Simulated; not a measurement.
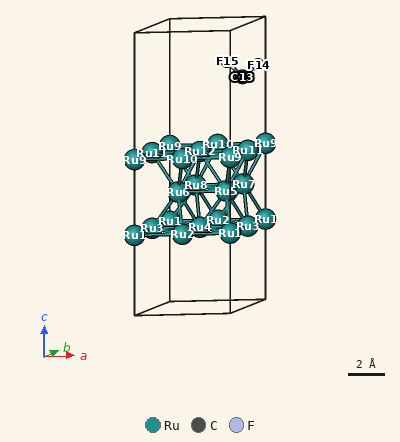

Fig. 1: The input geometry (ball-and-stick view of the cell of the calculation, with the vacuum cut short, seen slightly off an axis; atoms are numbered from 1 in the order of the input). An atom can appear more than once, as a periodic image. Near neighbours in the periodic cell (some may lie outside the picture): Ru has 9 Ru at 2.65 to 2.70 Å; Ru has 12 Ru at 2.65 to 2.70 Å; C has 2 F at 1.30 Å; F has 1 C at 1.30 Å.

# Molecular dynamics of Ru₁₂CF₂ (part 1 of 2)

The run: molecular dynamics of Ru₁₂CF₂ (slab, 15 atoms in the cell). Method and program: DFT r2SCAN, scalar-relativistic, plane waves, PAW, PAW set soft_1.

The run did not end well. One setting was made poor on purpose. The input holds or restrains some coordinates. It belongs to a series of runs on one base structure; here: dynamics from the start. Figures and captions count atoms from 1; the log counts them from 0 in places.

## Input
```yaml
accuracy: low
crystal:
  lattice:
    - [5.4, 0.0, 0.0]
    - [2.7, 4.676537, 0.0]
    - [0.0, 0.0, 19.2768]
  atoms:
    - { symbol: Ru, position: [0.0, 0.0, 0.0518758] }
    - { symbol: Ru, position: [0.5, 0.0, 0.0518758] }
    - { symbol: Ru, position: [0.0, 0.5, 0.0518758] }
    - { symbol: Ru, position: [0.5, 0.5, 0.0518758] }
    - { symbol: Ru, position: [-0.1666667, 0.3333333, 0.1628071] }
    - { symbol: Ru, position: [0.3333333, 0.3333333, 0.1628071] }
    - { symbol: Ru, position: [-0.1666667, 0.8333333, 0.1628071] }
    - { symbol: Ru, position: [0.3333333, 0.8333333, 0.1628071] }
    - { symbol: Ru, position: [0.0, 0.0, 0.2737384] }
    - { symbol: Ru, position: [0.5, 0.0, 0.2737384] }
    - { symbol: Ru, position: [0.0, 0.5, 0.2737384] }
    - { symbol: Ru, position: [0.5, 0.5, 0.2737384] }
    - { symbol: C, position: [0.8250051, 0.821557, 0.4770705] }
    - { symbol: F, position: [1.0427958, 0.6737088, 0.5175337] }
    - { symbol: F, position: [0.6072144, 0.9694052, 0.5175337] }
basis:
  ecutwfc: 500.0
kpoints:
  mp_grid: { grid: [2, 2, 1] }
hamiltonian:
  xc: r2scan
  pseudopotentials: { kind: paw, paw: { folder: soft_1 } }
scf:
  occupations: { method: fermi_dirac, width: 0.15 }
  lower_state_search: "off"
  max_iter: 66
md:
  timestep: 15.0
  n_steps: 20
  ensemble: nve
  initial_velocities: zero
  seed: 326294
  initial_site_velocities:
    - { site: 12, velocity: [0.0, 0.0, -0.006212] }
    - { site: 13, velocity: [0.0, 0.0, -0.006212] }
    - { site: 14, velocity: [0.0, 0.0, -0.006212] }
  constraints: [{ sites: [0, 1, 2, 3] }]
```

Command:
```bash
dft run input.yaml --threads 4 --pin off --max-ram 10240MiB --backend cpu --events-out ev --progress --plain --runs-dir out
```

## The program's output
```
Warning: md: disabling space-group detection — thermal motion breaks the input geometry's symmetry, so no spatial operation reduces the k-mesh or symmetrises the density; time reversal is kept, so that k and −k are solved as one point where they differ and the mesh holds both, and exact exchange and, on two spinor components, a DFT+U term hold to it where the run has them: on two components no moment then forms, and a state that bears one, which a typed moment (crystal.atoms[].spin; refused beside efield: under a hybrid functional) reaches, can lie lower, under hf by electronvolts; crystal.symmetry.detect: false (a key that needs symmetry detection or time reversal refuses this as the deck is read) with time_reversal: false beside it drops time reversal too
settings of this run that can trade accuracy for cost: accuracy: low. Do not mix this run's numbers with those of runs without the same settings; the input reference describes each key
band count auto-derived: 129 (N_el = 210.0; filled up to band 105; 126 by the electrons, moments and atoms)
Engine: dft, aarch64-unknown-linux-gnu
Pseudopotentials: kind: paw
Pseudopotential: Ru, paw, valence charge 16, recommended cutoff 500 eV (meta_gga), [file]
Pseudopotential: C, paw, valence charge 4, recommended cutoff 500 eV (meta_gga), [file]
Pseudopotential: F, paw, valence charge 7, recommended cutoff 500 eV (meta_gga), [file]
Functional definition: r2SCAN
  parameter k0 = 0.174
  parameter k1 = 0.065
  parameter a1 = 4.9479
  exchange = r2scan_x(k0 = k0, k1 = k1, a1 = a1)
  correlation = r2scan_c
Crystal: 15 atoms, lattice volume = 486.803 Å³
Basis set: ecut = 500 eV, 12275 PW (Γ), exchange–correlation on 120×120×432 points (27 copies of the dense FFT grid, shifted against one another)
Bands: 129, of which v1, the nominal top of the filled ones, is band 105 counted from 1 (104 counted from 0)
Symmetry: 1 space group operations
k-points: 4
Non-local potential: Ru, projectors of the file, l = 0: 3, l = 1: 2, l = 2: 2, l = 3: 1
Non-local potential: C, projectors of the file, l = 0: 2, l = 1: 2, l = 2: 1
Non-local potential: F, projectors of the file, l = 0: 2, l = 1: 2, l = 2: 1
PAW form: soft (Blöchl's): semilocal exchange-correlation on the pseudo side does not see the compensation charge
PAW frozen core: Ru, regenerated for the run's functional (the file was generated under x = pbe(κ = 0.804, μ = 0.2195149727645171), c = pbe(β = 0.06672455060314922))
PAW frozen core: C, regenerated for the run's functional (the file was generated under x = pbe(κ = 0.804, μ = 0.2195149727645171), c = pbe(β = 0.06672455060314922))
PAW frozen core: F, regenerated for the run's functional (the file was generated under x = pbe(κ = 0.804, μ = 0.2195149727645171), c = pbe(β = 0.06672455060314922))
PAW one-centre angular grid: Ru, 590 points (default); XC on 160 Gauss nodes
PAW one-centre angular grid: C, 302 points (default); XC on 219 of its mesh's 2255 points in the sphere
PAW one-centre angular grid: F, 302 points (default); XC on 160 Gauss nodes
Initial wavefunctions: pseudopotential atomic-orbital guess
Functional: x = r2scan, c = r2scan; τ floored in thin density (d = 2e-4 eV/Å³)
SCF iter   1: F=-72534.657512 eV  HF=-72554.968800 eV  |F-HF|=2.03e1  |Δ(HF+E_count)|=         —  Δρ=6.72e-2  dr2=2.89e1  dr2_τ=7.33e-1  ethr=3.10e-3  ⟨swp⟩=8.2  Hψ=2187  notcnv=0
preconditioner: auto → LDOS  [metal: Δε(μ)=0.112 eV  Ē_g=5.918 eV  σ=0.150 eV  W_gap=0.18  n_scr=98 (ndim 8)  ℏωp=17.7 eV  f_vac=0.512  D(μ)=15.99/eV (n_scr^D=122)  β→1.0]
SCF iter   2: F=-72531.879210 eV  HF=-72555.851349 eV  |F-HF|=2.40e1  |Δ(HF+E_count)|=   8.83e-1  Δρ=6.97e-2  dr2=2.87e1  dr2_τ=2.17e0  ethr=3.10e-3  ⟨swp⟩=4.0  Hψ=1466  notcnv=0
SCF iter   3: F=-72548.139284 eV  HF=-72548.417928 eV  |F-HF|=2.79e-1  |Δ(HF+E_count)|=    7.43e0  Δρ=9.38e-3  dr2=6.03e-1  dr2_τ=5.20e-2  ethr=3.10e-3  ⟨swp⟩=3.0  Hψ=1438  notcnv=0  defer=3
SCF iter   4: F=-72548.432270 eV  HF=-72548.453942 eV  |F-HF|=2.17e-2  |Δ(HF+E_count)|=   3.60e-2  Δρ=3.80e-3  dr2=7.35e-2  dr2_τ=7.06e-3  ethr=2.87e-4  ⟨swp⟩=2.0  Hψ=933  notcnv=0  defer=3
SCF iter   5: F=-72548.464715 eV  HF=-72548.466373 eV  |F-HF|=1.66e-3  |Δ(HF+E_count)|=   1.24e-2  Δρ=1.40e-3  dr2=7.71e-3  dr2_τ=4.77e-4  ethr=3.50e-5  ⟨swp⟩=2.8  Hψ=1139  notcnv=0  defer=3
SCF iter   6: F=-72548.468035 eV  HF=-72548.469282 eV  |F-HF|=1.25e-3  |Δ(HF+E_count)|=   2.91e-3  Δρ=7.21e-4  dr2=2.32e-3  dr2_τ=2.04e-4  ethr=3.67e-6  ⟨swp⟩=3.0  Hψ=1025  notcnv=0  defer=3
SCF iter   7: F=-72548.469429 eV  HF=-72548.469464 eV  |F-HF|=3.54e-5  |Δ(HF+E_count)|=   1.82e-4  Δρ=2.12e-4  dr2=2.06e-4  dr2_τ=1.32e-5  ethr=1.11e-6  ⟨swp⟩=2.0  Hψ=729  notcnv=0  defer=3
SCF iter   8: F=-72548.469528 eV  HF=-72548.469526 eV  |F-HF|=2.46e-6  |Δ(HF+E_count)|=   6.16e-5  Δρ=4.79e-5  dr2=1.13e-5  dr2_τ=3.55e-7  ethr=9.82e-8  ⟨swp⟩=2.0  Hψ=781  notcnv=0  defer=3
SCF iter   9: F=-72548.470058 eV  HF=-72548.470058 eV  |F-HF|=4.50e-8  |Δ(HF+E_count)|=   5.32e-4  Δρ=1.32e-5  dr2=9.65e-7  dr2_τ=6.87e-8  ethr=5.38e-9  ⟨swp⟩=3.2  Hψ=1187  notcnv=0  defer=3
SCF iter  10: F=-72548.470058 eV  HF=-72548.470058 eV  |F-HF|=1.71e-7  |Δ(HF+E_count)|=   4.93e-7  Δρ=6.27e-6  dr2=3.05e-7  dr2_τ=1.90e-8  ethr=4.59e-10  ⟨swp⟩=3.0  Hψ=1110  notcnv=0  defer=3
SCF iter  11: F=-72548.470058 eV  HF=-72548.470058 eV  |F-HF|=7.96e-9  |Δ(HF+E_count)|=   2.07e-8  Δρ=2.16e-6  dr2=2.32e-8  dr2_τ=1.60e-9  ethr=1.45e-10  ⟨swp⟩=2.0  Hψ=748  notcnv=0  defer=3
SCF iter  12: F=-72548.470058 eV  HF=-72548.470058 eV  |F-HF|=2.17e-9  |Δ(HF+E_count)|=   5.56e-9  Δρ=6.99e-7  dr2=3.78e-9  dr2_τ=2.66e-10  ethr=7.14e-12  ⟨swp⟩=5.0  Hψ=1837  notcnv=0
SCF 1 converged in 12 iterations: F = -72548.470058 eV  dr2 = 3.78e-9
  greatest PAW one-centre occupation: 0.999 electrons in one spin orbital (limit 2), on the Ru atom at site 11 (counted from 0), in its partial waves of l = 0
md step     0: t =     0.00 fs  T =    70.3 K  F+E_penalty+E_count = -72548.47005834 eV  E_kin = 0.100002 eV  conserved = -72548.37005617 eV  (12 SCF iters)
Initial density: handed on by an earlier stage of this run
Initial wavefunctions: those handed on with the density
iter 1 solved again at ethr=2.55e-4 eV; its pass at ethr=3.10e-3 eV (dr2=5.35e-1 eV) is discarded
SCF iter   1: F=-72548.155658 eV  HF=-72548.301839 eV  |F-HF|=1.46e-1  |Δ(HF+E_count)|=         —  Δρ=1.33e-2  dr2=5.37e-1  dr2_τ=6.93e-1  ethr=2.55e-4  ⟨swp⟩=2.0  Hψ=2662  notcnv=0
preconditioner: auto → LDOS  [metal: Δε(μ)=0.004 eV  Ē_g=5.594 eV  σ=0.150 eV  W_gap=0.01  n_scr=98 (ndim 8)  ℏωp=17.7 eV  f_vac=0.520  D(μ)=19.70/eV (n_scr^D=166)  β→1.0]
SCF iter   2: F=-72548.055140 eV  HF=-72548.604611 eV  |F-HF|=5.49e-1  |Δ(HF+E_count)|=   3.03e-1  Δρ=1.26e-2  dr2=6.42e-1  dr2_τ=5.11e-2  ethr=2.55e-4  ⟨swp⟩=3.8  Hψ=1229  notcnv=0
SCF iter   3: F=-72548.429187 eV  HF=-72548.445212 eV  |F-HF|=1.60e-2  |Δ(HF+E_count)|=   1.59e-1  Δρ=2.74e-3  dr2=2.29e-2  dr2_τ=1.88e-3  ethr=2.55e-4  ⟨swp⟩=3.0  Hψ=1025  notcnv=0  defer=2
SCF iter   4: F=-72548.441954 eV  HF=-72548.442188 eV  |F-HF|=2.34e-4  |Δ(HF+E_count)|=   3.02e-3  Δρ=4.08e-4  dr2=6.43e-4  dr2_τ=4.10e-5  ethr=1.09e-5  ⟨swp⟩=3.0  Hψ=852  notcnv=0  defer=2
SCF iter   5: F=-72548.442248 eV  HF=-72548.442289 eV  |F-HF|=4.07e-5  |Δ(HF+E_count)|=   1.01e-4  Δρ=7.95e-5  dr2=6.05e-5  dr2_τ=3.11e-6  ethr=3.06e-7  ⟨swp⟩=3.0  Hψ=866  notcnv=0  defer=2
SCF iter   6: F=-72548.442317 eV  HF=-72548.442319 eV  |F-HF|=2.47e-6  |Δ(HF+E_count)|=   3.05e-5  Δρ=2.54e-5  dr2=4.49e-6  dr2_τ=4.35e-7  ethr=2.88e-8  ⟨swp⟩=2.0  Hψ=727  notcnv=0  defer=2
SCF iter   7: F=-72548.442827 eV  HF=-72548.442828 eV  |F-HF|=6.96e-7  |Δ(HF+E_count)|=   5.09e-4  Δρ=7.89e-6  dr2=9.23e-7  dr2_τ=3.59e-8  ethr=2.14e-9  ⟨swp⟩=2.5  Hψ=971  notcnv=0  defer=2
SCF iter   8: F=-72548.442828 eV  HF=-72548.442828 eV  |F-HF|=8.16e-8  |Δ(HF+E_count)|=   2.97e-8  Δρ=2.95e-6  dr2=1.37e-7  dr2_τ=3.69e-9  ethr=4.39e-10  ⟨swp⟩=2.0  Hψ=729  notcnv=0  defer=2
SCF iter   9: F=-72548.442828 eV  HF=-72548.442828 eV  |F-HF|=2.81e-9  |Δ(HF+E_count)|=   1.35e-8  Δρ=1.26e-6  dr2=1.25e-8  dr2_τ=5.78e-10  ethr=7.14e-12  ⟨swp⟩=4.0  Hψ=2220  notcnv=0
SCF 2 converged in 9 iterations: F = -72548.442828 eV  dr2 = 1.25e-8
md step     1: t =    15.00 fs  T =   186.1 K  F+E_penalty+E_count = -72548.44282802 eV  E_kin = 0.264600 eV  conserved = -72548.17822795 eV  (9 SCF iters)
[... from here on the SCF iterations and repeated set-up lines of each step are left out, up to the last step ...]
SCF 3 converged in 11 iterations: F = -72539.184350 eV  dr2 = 5.90e-9
md step     2: t =    30.00 fs  T = 39112.3 K  F+E_penalty+E_count = -72539.18434996 eV  E_kin = 55.612162 eV  conserved = -72483.57218781 eV  (11 SCF iters)
SCF 4 converged in 20 iterations: F = -67727.348847 eV  dr2 = 6.70e-9
md step     3: t =    45.00 fs  T = 32764092188.4 K  F+E_penalty+E_count = -67727.34884661 eV  E_kin = 46585951.734156 eV  conserved = 46518224.38530964 eV  (20 SCF iters)
```

The r2SCAN dynamics run behind this (15 atoms in its input) was stopped at its time limit after 55 min of wall time on 4 threads of Arm Neoverse V2, with a peak memory of 1.9 GiB. The host was shared with other jobs. The program was a development build.
